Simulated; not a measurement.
# Where Te sits on Cu(111)

Te atoms on one face of a Cu(111) slab of four planes, one for every four atoms of the outermost plane. The atoms were relaxed with r²SCAN. Deeper planes are drawn paler.

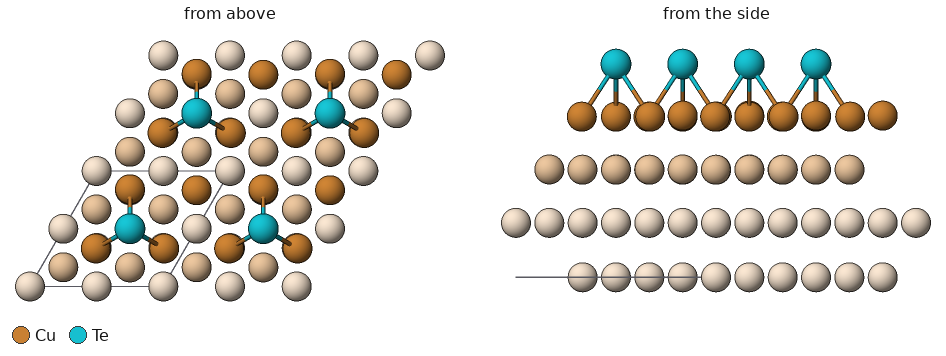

Each Te sits in a hollow between three atoms, 2.00 Å above the outermost plane of Cu, with Te–Cu distances of 2.52 Å. No atom of the second plane lies below it, which makes it the fcc hollow. Whether another site would be lower in energy isn't told by this run.

Cost of the run (relaxation of atoms and DOS, r2SCAN, Cu16Te, 17 atoms, k-mesh 7×7×1, cutoff 500 eV): 5.3 min of wall time on 4 threads of Intel Xeon Gold 6455B (Sapphire Rapids), shared host.
